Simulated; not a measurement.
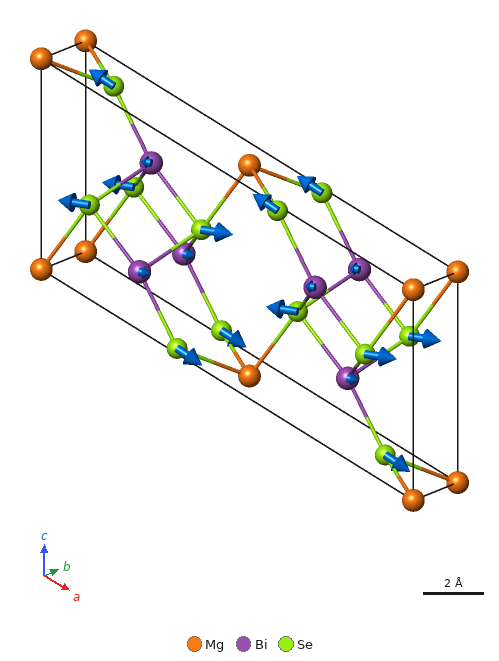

A relaxation of a crystal of MgBi2Se4 (built on the TiCr2S4-12 type type). The starting structure is drawn; blue arrows show the displacements (the part carried along by the change of the cell is left out), 5 times their true length.

A ball-and-stick model of the conventional cell (2 times the calculation's cell), seen slightly off an axis. Lengths and directions refer to the drawn axes.

Method: DFT, PBEsol, plane waves, PAW.

Input
```yaml
crystal:
  lattice:
    - [7.65401218, -2.03944046, 0.0]
    - [7.65401218, 2.03944046, 0.0]
    - [-3.3616276, 0.0, 6.39892941]
  atoms:
    - { symbol: Mg, position: [0.0, 0.0, 0.0] }
    - { symbol: Bi, position: [0.26392389, 0.26392389, 0.27820199] }
    - { symbol: Bi, position: [0.73607611, 0.73607611, 0.72179801] }
    - { symbol: Se, position: [0.36491322, 0.36491322, 0.02494728] }
    - { symbol: Se, position: [0.63508678, 0.63508678, 0.97505272] }
    - { symbol: Se, position: [0.12924403, 0.12924403, 0.44740327] }
    - { symbol: Se, position: [0.87075597, 0.87075597, 0.55259673] }
kpoints:
  mp_grid: { grid: [6, 6, 4] }
hamiltonian:
  xc: pbesol
scf:
  occupations: { method: fermi_dirac, width: 0.03 }
relax:
  f_tol: 0.01
  cell: {}
  max_steps: 120
output:
  write_density: true
  write_potential: true
  elf: true
  volumetric_format: npy
```

Command:
```bash
dft run input.yaml --threads 4 --pin off --max-ram 4608MiB --backend cpu --events-out ev --progress --plain --runs-dir out
```

Question: Which element moves most?

Answer: Selenium: up to 0.23 Å, against 0.08 Å for bismuth.

Question: Describe the change and its energy.

Answer: The energy falls by 72.7 meV per atom in 7 accepted moves (9 points after the start). The largest force component goes from 1.3 to 0.0062 eV/Å. The pressure goes from 0.92 to 0.00 GPa. The line search rejected the trial step at point 6 of the run, counted from 0. At 1 point the geometry stayed and the basis and grid were re-selected for the new cell (energy shift of 0.2 meV per atom at most each time). The largest moves relative to the cell, 0.23 Å, are those of Se6 and Se7. Se7 goes roughly along [1 0 1]. Largest moves by element: Se 0.23 Å, Bi 0.08 Å. Mg stays in place. The drawn cell changes as follows: a 15.308 → 14.577 Å (−4.8 %), b 4.079 → 4.053 Å (−0.6 %), c 7.228 → 7.160 Å (−0.9 %), β 117.7° → 117.1°; the volume changes by −5.7 %. Some distances before and after: Mg1–Se4 2.969 → 2.741 Å, Mg1–Se6 2.902 → 2.769 Å, Bi2–Se6 2.845 → 2.960 Å, Bi2–Se5 2.972 → 3.050 Å. Bond angles that change, for instance: Se4–Mg1–Se5 93.2° → 84.6°, Mg1–Se4–Mg1 86.8° → 95.4°, Se4–Mg1–Se4 86.8° → 95.4°. The space group stays C2/m (No. 12). Cost: 47 s on 4 threads of Intel(R) Xeon(R) 6975P-C (Granite Rapids) (shared host), peak memory 1 GiB.
